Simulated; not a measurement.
**SnSeS (1T monolayer (Janus)): G0W0 under other settings**

A base run on SnSeS (1T monolayer (Janus)), then changed inputs.

Program: an electronic-structure code. Level of theory: G0W0 on PBE, plane waves, PAW; PAW set soft_1. Results are calculated unless marked as measured.

In doubt: GW ran without a cut-off Coulomb interaction for the vacuum (step 4), so the values of those runs are not to be relied on.

## (1) The structure

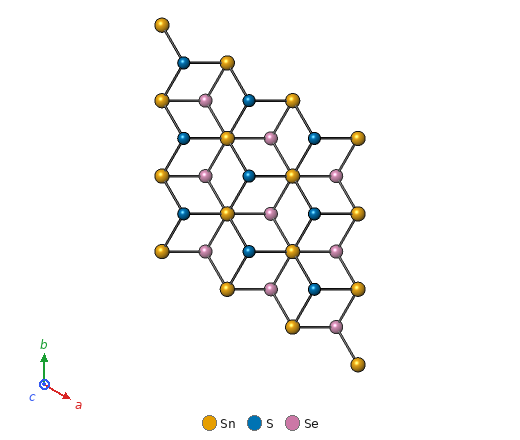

Start, viewed from above; tin orange, sulfur blue, selenium pink. 3×3×1 cells are drawn. Some periodic images of atoms are drawn too.

The cell holds 3 atoms: 1 Sn, 1 S and 1 Se. Its edges and angles: a = 3.788 Å, b = 3.788 Å, c = 29.300 Å, α = 90.0°, β = 90.0°, γ = 120.0°. Vacuum lies along c.

Coordinates:

```cif
data_structure
_symmetry_space_group_name_H-M 'P 1'
_symmetry_Int_Tables_number 1
_cell_length_a 3.7883
_cell_length_b 3.7883
_cell_length_c 29.3000
_cell_angle_alpha 90.000
_cell_angle_beta 90.000
_cell_angle_gamma 120.000
_cell_volume 364.16
loop_
_atom_site_label
_atom_site_type_symbol
_atom_site_fract_x
_atom_site_fract_y
_atom_site_fract_z
_atom_site_occupancy
Sn1 Sn 0.00000 0.00000 0.50267 1
S2 S 0.33333 0.66667 0.55238 1
Se3 Se 0.66667 0.33333 0.44762 1
```

The structure was relaxed with PBE. The runs that relaxed it are not among those shown. The Coulomb interaction is cut off across the vacuum.

## (2) The base run: 3×3×1 mesh, 328 empty bands, screening to 54 eV, PAW set soft_1 files

G0W0 replaces the xc potential by the self-energy, built once from these orbitals. Only a window of levels is corrected, while the sums run over the empty bands that the input names. This step takes PAW set soft_1 files.

The input, input.yaml:

```yaml
crystal:
  lattice:
    - [3.7883324457, 0.0, 0.0]
    - [-1.8941662229, 3.280792136, 0.0]
    - [0.0, 0.0, 29.3]
  atoms:
    - { symbol: Sn, position: [0.0, 0.0, 0.5026720531] }
    - { symbol: S, position: [0.3333333333, 0.6666666667, 0.5523797942] }
    - { symbol: Se, position: [0.6666666667, 0.3333333333, 0.4476202058] }
  periodic: [true, true, false]
kpoints:
  mp_grid: { grid: [3, 3, 1] }
hamiltonian:
  xc: pbe
  pseudopotentials: { kind: paw, paw: { folder: soft_1 } }
scf:
  occupations: { method: fixed }
gw:
  n_empty_bands: 328
  ecut_chi: 54.0
  qp_bands: [v2, c2]
  qp_kpoints: band_edges
  screening: { model: contour_deformation }
```

Command:

```bash
dft run input.yaml --threads 8 --pin off --max-ram 17510MiB --backend cpu --events-out ev --progress --plain --runs-dir out
```

Numbers of over 12 decimals in the logs are rounded to 6 here.

The program printed:

```text
Engine: dft, aarch64-unknown-linux-gnu
Pseudopotentials: kind: paw
Pseudopotential: Sn, paw, valence charge 14, recommended cutoff 420 eV (normal), soft_1/Sn.paw
Pseudopotential: S, paw, valence charge 6, recommended cutoff 420 eV (normal), soft_1/S.paw
Pseudopotential: Se, paw, valence charge 16, recommended cutoff 420 eV (normal), soft_1/Se.paw
Functional definition: PBE
  parameter kappa = 0.804
  parameter beta = 0.066725
  exchange = pbe_x(kappa = kappa, mu = beta*pi^2/3)
  correlation = pbe_c(beta = beta)
Crystal: 3 atoms, lattice volume = 364.162 Å³
Basis set: ecut = 420 eV, 7093 PW (Γ)
Bands: 22, of which v1, the nominal top of the filled ones, is band 18 counted from 1 (17 counted from 0)
Symmetry: 6 space group operations
Space group: P3m1 (ITA 156), of the structure as read, at distance tolerance 7.1e-5 Å
k-points: 3 of 9 (time reversal used)
Non-local potential: Sn, projectors of the file, l = 0: 2, l = 1: 2, l = 2: 2, l = 3: 1
Non-local potential: S, projectors of the file, l = 0: 2, l = 1: 2, l = 2: 1
Non-local potential: Se, projectors of the file, l = 0: 2, l = 1: 2, l = 2: 3, l = 3: 1
PAW form: soft (Blöchl's): semilocal exchange-correlation on the pseudo side does not see the compensation charge
PAW one-centre angular grid: Sn, 590 points (default); XC on 64 Gauss nodes
PAW one-centre angular grid: S, 110 points (default); XC on 64 Gauss nodes
PAW one-centre angular grid: Se, 590 points (default); XC on 64 Gauss nodes
Initial density: superposition of atomic densities (neutral atoms: chi_scale 0, normalization atom)
Initial wavefunctions: pseudopotential atomic-orbital guess
Functional: x = pbe(κ = 0.804, μ = 0.219515), c = pbe(β = 0.066725)
SCF iter   1: F=—  HF=-12396.594199 eV  |F-HF|=—  |Δ(HF+E_count)|=         —  Δρ=1.68e-2  dr2=1.72e0  ethr=3.10e-3  ⟨swp⟩=8.3  Hψ=345  notcnv=0  defer=5
preconditioner: auto → none  [insulator: Δε(μ)=1.714 eV  Ē_g=15.236 eV  n_scr=16 (ndim 8)  ℏωp=9.9 eV  f_vac=0.763  ε∞_Penn≈1.4]
SCF iter   2: F=—  HF=-12396.277070 eV  |F-HF|=—  |Δ(HF+E_count)|=   3.17e-1  Δρ=9.36e-3  dr2=1.17e0  ethr=3.10e-3  ⟨swp⟩=5.0  Hψ=186  notcnv=0  defer=5
SCF iter   3: F=—  HF=-12396.373780 eV  |F-HF|=—  |Δ(HF+E_count)|=   9.67e-2  Δρ=8.26e-3  dr2=2.41e0  ethr=3.10e-3  ⟨swp⟩=5.0  Hψ=131  notcnv=0  defer=5
SCF iter   4: F=—  HF=-12396.126095 eV  |F-HF|=—  |Δ(HF+E_count)|=   2.48e-1  Δρ=3.90e-3  dr2=9.22e-2  ethr=3.10e-3  ⟨swp⟩=3.7  Hψ=121  notcnv=0  defer=5
SCF iter   5: F=—  HF=-12396.117840 eV  |F-HF|=—  |Δ(HF+E_count)|=   8.26e-3  Δρ=1.86e-3  dr2=8.69e-3  ethr=2.56e-4  ⟨swp⟩=4.0  Hψ=117  notcnv=0  defer=6
SCF iter   6: F=—  HF=-12396.118700 eV  |F-HF|=—  |Δ(HF+E_count)|=   8.60e-4  Δρ=3.57e-4  dr2=2.97e-4  ethr=2.41e-5  ⟨swp⟩=3.7  Hψ=112  notcnv=0  defer=6
[...]
SCF 1 converged in 9 iterations: F = -12396.118807 eV  dr2 = 5.88e-8
[...]
NSCF: frozen V_eff on 3 k-points
G₀W₀ screening: q 1/3
[... further progress lines ...]
NSCF: frozen V_eff on 1 k-points
SCF converged after 9 iterations
Free energy (F): -12396.118807 eV
Harris-Foulkes:  -12396.118807 eV  (|F-HF|=2.92e-8)
Internal energy: -12396.118807 eV  (E = F + TS)
E sigma→0 (E₀):  -12396.118807 eV
Fermi energy:    -6.159452 eV
--- Per-component energies (eV) ---
  E_band       = -976.426095
  E_kinetic    = 384.343857
  E_local      = -59621.666986  (includes V_loc(G=0)·N_el)
  E_nonlocal   = -175.071189
  E_hartree    = 29606.150385
  E_xc         = -298.471353
  E_vxc        = -251.603654  (∫ρ·V_xc dr)
  E_paw        = -7110.390731  (= ΣΔE_a)
  E_vpaw       = -524.722179  (= ΣTr[D̂ρ^β])
  E_aug_tail   = -0.000088  (compensation charges beyond the density's cutoff)
  E_ewald      = 24818.987297
  E_smearing   = -0.000000  (= −TS)
  E_closure    = 0.000000  (closes the sum)
  Σ components = -12396.118807   (vs F -12396.118807, Δ=0.00e0)
--- Band table (eV) ---
  k-point 0: bands = [... 14 lower, -7.0609, -7.0609, -6.1595, -6.1595, -4.5354, -2.9225, -1.4073, -1.4073]
  k-point 1: bands = [... 14 lower, -8.3644, -8.2722, -6.8965, -6.4366, -4.7117, -1.8499, -0.5265, -0.2632]
  k-point 2: bands = [... 14 lower, -9.6997, -9.4155, -7.0728, -6.9371, -4.1534, -0.7037, -0.5873, 0.5212]
--- G₀W₀: contour deformation, 6 samples at zero and on the imaginary axis and 1 off it, 9 q-points, 328 empty bands' worth ---
  eigenvalues of the whole cell's RPA ε∞ on this k-mesh (on a slab, of 1 + 4πα/V) = 1.1647, 4.5657, 4.5657; static W/v taken at q = 0 is 0.433467
  gw.qp_kpoints: band_edges: 2 of 3 stored k-points solved, in 1 pass; an edge of the gap read off the rows below is read off those points alone
    valence top: of the k-points left out ik 2 came nearest to being solved in a further pass, in band 18 (counted from 1, as in the quasiparticle table): it holds the edge there only if its correction is more favourable than any solved in that band by at least 0.757 eV; those differ by 0.020 eV
    conduction bottom: of the k-points left out ik 2 came nearest to being solved in a further pass, in band 19 (counted from 1, as in the quasiparticle table): it holds the edge there only if its correction is more favourable than any solved in that band by at least 0.557 eV; those differ by 0.001 eV
    ik  band        ε_KS         Σx   Σc(E_QP)       V_xc       Z   E_QP_lin       E_QP  E_QP is
     0    17     -6.1595   -17.9323     2.2545   -15.4622  0.6990    -6.3770    -6.3750  root
     0    18     -6.1595   -17.9323     2.2545   -15.4622  0.6990    -6.3770    -6.3750  root
     0    19     -4.5354   -10.8068    -3.2020   -14.5451  0.7329    -3.9878    -3.9990  root
     0    20     -2.9225    -7.7378    -4.0539   -12.2629  0.7459    -2.4395    -2.4514  root
     1    17     -6.8965   -17.1894     2.4719   -14.4617  0.6878    -7.1556    -7.1523  root
     1    18     -6.4366   -17.7913     2.2825   -15.3137  0.6907    -6.6335    -6.6317  root
     1    19     -4.7117   -10.5384    -3.1757   -14.2519  0.7238    -4.1628    -4.1739  root
     1    20     -1.8499    -7.6498    -3.9802   -12.0923  0.7396    -1.3805    -1.3878  root
```

Wall time 27 s (8 threads of Arm Neoverse V1, shared host); peak memory 2.4 GiB; 3 min of CPU time.

This step gave:

- bands summed: 346
- plane waves in the screening matrix: 323
- q-points in the mesh: 9
- G0W0 gap on the mesh: 2.201 eV
- k of the valence top: 0, 0, 0
- k of the conduction bottom: 0, 0.3333, 0
- starting gap on the mesh: 1.448 eV
- Z at the valence top: 0.6990
- Z at the conduction bottom: 0.7238
- least direct G0W0 gap on the computed points: 2.376 eV

The gap on the mesh goes from 1.45 eV to 2.20 eV, a correction of +0.75 eV. Between the two edge states, bare exchange in place of the xc potential would open the gap by 6.18 eV, and correlation takes back 5.43 eV.

## (3) Variant: taller cell

The cell differs from the one that the last finished run ended in (c 29.300 → 41.300 Å).

input.yaml, the sections that differ from step 2:

```yaml
crystal:
  lattice:
    - [3.7883324457, 0.0, 0.0]
    - [-1.8941662229, 3.280792136, 0.0]
    - [0.0, 0.0, 41.3]
  atoms:
    - { symbol: Sn, position: [0.0, 0.0, 0.5018956696] }
    - { symbol: S, position: [0.3333333333, 0.6666666667, 0.5371604835] }
    - { symbol: Se, position: [0.6666666667, 0.3333333333, 0.4628395165] }
  periodic: [true, true, false]
gw:
  n_empty_bands: 462
  ecut_chi: 54.0
  qp_bands: [v2, c2]
  qp_kpoints: band_edges
  screening: { model: contour_deformation }
# kpoints, hamiltonian, scf: as in step 2
```

The program printed:

```text
[...]
Crystal: 3 atoms, lattice volume = 513.307 Å³
Basis set: ecut = 420 eV, 10051 PW (Γ)
Bands: 22, of which v1, the nominal top of the filled ones, is band 18 counted from 1 (17 counted from 0)
Symmetry: 6 space group operations
[...]
k-points: 3 of 9 (time reversal used)
[...]
SCF iter   1: F=—  HF=-12396.592551 eV  |F-HF|=—  |Δ(HF+E_count)|=         —  Δρ=1.42e-2  dr2=1.72e0  ethr=3.10e-3  ⟨swp⟩=7.7  Hψ=329  notcnv=0  defer=5
[...]
SCF iter   9: F=-12396.118812 eV  HF=-12396.118812 eV  |F-HF|=7.08e-9  |Δ(HF+E_count)|=   3.76e-7  Δρ=3.90e-6  dr2=6.81e-8  ethr=2.78e-10  ⟨swp⟩=14.7  Hψ=415  notcnv=0
SCF 1 converged in 9 iterations: F = -12396.118812 eV  dr2 = 6.81e-8
[...]
NSCF: frozen V_eff on 3 k-points
G₀W₀ screening: q 1/3
[... further progress lines ...]
[...]
SCF converged after 9 iterations
Free energy (F): -12396.118812 eV
[...]
Internal energy: -12396.118812 eV  (E = F + TS)
E sigma→0 (E₀):  -12396.118812 eV
Fermi energy:    -6.159479 eV
[...]
--- Band table (eV) ---
  k-point 0: bands = [... 14 lower, -7.0609, -7.0609, -6.1595, -6.1595, -4.5354, -2.9226, -1.4074, -1.4074]
  k-point 1: bands = [... 14 lower, -8.3644, -8.2723, -6.8965, -6.4366, -4.7117, -1.8500, -0.5266, -0.2633]
  k-point 2: bands = [... 14 lower, -9.6998, -9.4155, -7.0728, -6.9371, -4.1535, -0.7038, -0.5873, 0.5212]
[...]
bands read: the sum over 480 bands ends inside a degenerate multiplet in 1 slot, whose members it reads at an even weight; the widest, k=0: bands 480 to 481 (counted from 1) at 1/2 each
[...]
0    17     -6.1595   -17.9322     2.2515   -15.4621  0.6989    -6.3801    -6.3781  root
     0    18     -6.1595   -17.9322     2.2515   -15.4621  0.6989    -6.3801    -6.3781  root
     0    19     -4.5354   -10.8067    -3.2041   -14.5450  0.7329    -3.9900    -4.0012  root
     0    20     -2.9226    -7.7378    -4.0560   -12.2629  0.7459    -2.4418    -2.4536  root
     1    17     -6.8965   -17.1894     2.4702   -14.4616  0.6877    -7.1574    -7.1541  root
     1    18     -6.4366   -17.7912     2.2792   -15.3137  0.6907    -6.6368    -6.6350  root
     1    19     -4.7117   -10.5384    -3.1787   -14.2519  0.7238    -4.1660    -4.1769  root
     1    20     -1.8500    -7.6498    -3.9826   -12.0922  0.7395    -1.3830    -1.3902  root
```

Wall time 63 s (8 threads); peak memory 4.4 GiB.

The G0W0 gap on the mesh is 2.201 eV.

Against the base:

```tsv
setting	base	variant
empty bands	328	462
cell height (Å)	29.3	41.3
```

```tsv
quantity	variant	base
starting gap on the mesh	1.448	1.448
G0W0 gap on the mesh	2.201	2.201
least direct G0W0 gap on the computed points	2.377	2.376
Z at the valence top	0.699	0.699
Z at the conduction bottom	0.724	0.724
```

## (4) Variant: repeated sheets, Coulomb interaction not cut

The cell differs from the one that the last finished run ended in (c 41.300 → 19.000 Å).

input.yaml, the sections that differ from step 3:

```yaml
crystal:
  lattice:
    - [3.7883324457, 0.0, 0.0]
    - [-1.8941662229, 3.280792136, 0.0]
    - [0.0, 0.0, 19.0]
  atoms:
    - { symbol: Sn, position: [0.0, 0.0, 0.5041205871] }
    - { symbol: S, position: [0.3333333333, 0.6666666667, 0.5807751563] }
    - { symbol: Se, position: [0.6666666667, 0.3333333333, 0.4192248437] }
  periodic: [true, true, true]
gw:
  n_empty_bands: 212
  ecut_chi: 54.0
  qp_bands: [v2, c2]
  qp_kpoints: band_edges
  screening: { model: contour_deformation }
# kpoints, hamiltonian, scf: as in step 3
```

The program printed:

```text
[...]
Crystal: 3 atoms, lattice volume = 236.146 Å³
Basis set: ecut = 420 eV, 4635 PW (Γ)
Bands: 22, of which v1, the nominal top of the filled ones, is band 18 counted from 1 (17 counted from 0)
Symmetry: 6 space group operations
[...]
k-points: 3 of 9 (time reversal used)
[...]
SCF iter   1: F=—  HF=-12396.590013 eV  |F-HF|=—  |Δ(HF+E_count)|=         —  Δρ=2.10e-2  dr2=1.73e0  ethr=3.10e-3  ⟨swp⟩=5.7  Hψ=290  notcnv=0  defer=5
[...]
SCF iter   9: F=-12396.119076 eV  HF=-12396.119076 eV  |F-HF|=2.49e-9  |Δ(HF+E_count)|=   1.81e-7  Δρ=1.59e-6  dr2=7.82e-9  ethr=2.78e-10  ⟨swp⟩=7.7  Hψ=312  notcnv=0
SCF 1 converged in 9 iterations: F = -12396.119076 eV  dr2 = 7.82e-9
[...]
G₀W₀ screening: q 1/3
[... further progress lines ...]
[...]
SCF converged after 9 iterations
Free energy (F): -12396.119076 eV
[...]
Internal energy: -12396.119076 eV  (E = F + TS)
E sigma→0 (E₀):  -12396.119076 eV
Fermi energy:    -2.013339 eV
[...]
--- Band table (eV) ---
  k-point 0: bands = [... 14 lower, -2.9184, -2.9184, -2.0133, -2.0133, -0.3907, 1.2226, 2.7369, 2.7369]
  k-point 1: bands = [... 14 lower, -4.2200, -4.1286, -2.7521, -2.2916, -0.5673, 2.2953, 3.6197, 3.8811]
  k-point 2: bands = [... 14 lower, -5.5553, -5.2711, -2.9298, -2.7911, -0.0089, 3.4421, 3.5569, 4.6667]
[...]
0    17     -2.0133   -17.9747     2.3338   -15.4617  0.7009    -2.1937    -2.1925  root
     0    18     -2.0133   -17.9747     2.3338   -15.4617  0.7009    -2.1937    -2.1925  root
     0    19     -0.3907   -10.7062    -3.2654   -14.5456  0.7349     0.1954     0.1832  root
     0    20      1.2226    -7.7241    -4.0836   -12.2667  0.7477     1.6919     1.6815  root
     1    17     -2.7521   -17.3135     2.5836   -14.4614  0.6895    -3.0239    -3.0204  root
     1    18     -2.2916   -17.8634     2.3730   -15.3131  0.6925    -2.4703    -2.4689  root
     1    19     -0.5673   -10.4679    -3.2278   -14.2516  0.7259    -0.0003    -0.0113  root
     1    20      2.2953    -7.6006    -4.0256   -12.0973  0.7420     2.7733     2.7663  root
```

It took 8.5 s on 8 threads; peak memory 1.2 GiB.

Against the base:

```tsv
setting	base	variant
empty bands	328	212
cell height (Å)	29.3	19.0
Coulomb cut-off	across the vacuum	none
```

```tsv
quantity	variant	base
starting gap on the mesh	1.446	1.448
G0W0 gap on the mesh	2.181	2.201
least direct G0W0 gap on the computed points	2.376	2.376
Z at the valence top	0.701	0.699
Z at the conduction bottom	0.726	0.724
```

## (5) Results

| Property | Result |
| --- | --- |
| base | 2.20 eV, 27 s |
| taller cell | 2.20 eV, 63 s |
| repeated sheets, Coulomb interaction not cut | 2.18 eV, 8.5 s |

In words: Taller cell: the gap moves by +0.00 eV and the time by a factor of 2.4. The variant differs from the base in empty bands and cell height together, so the change can't be laid to one of them. Repeated sheets, Coulomb interaction not cut: the gap moves by −0.02 eV and the time by a factor of 0.32; such settings are too crude to quote. The variant differs from the base in empty bands, cell height and Coulomb cut-off together, so the change can't be laid to one of them. All runs here use a coarse mesh and modest cutoffs; they test settings and are not final values. Mesh or cutoff lie under what a gap needs, so these runs test behaviour and cost; their gaps are not to be quoted. The mesh in the plane is coarse for a sheet; gap and any exciton binding can still move on denser ones. The many-body steps are scalar-relativistic: spin-orbit coupling is not in them.

[Paths, hosts, dates, memory and timing lines, banners, echoed tables and standing remarks are left out of the program output.]

[Logs are printed without paths, hosts, clocks, repeated set-up lines and the standing remarks that a program may print on its own settings, such as how far it seeks lower states.]

[Runs of the session that timed out or met a known fault of the program may be left out.]

[Cells called generated may have been cut or substituted from an entry of the Crystallography Open Database or the Materials Project.]

[Hosts, paths, dates, database ids (printed as entryN), source tags and the programs' standing remarks are cut or masked in the printed files.]
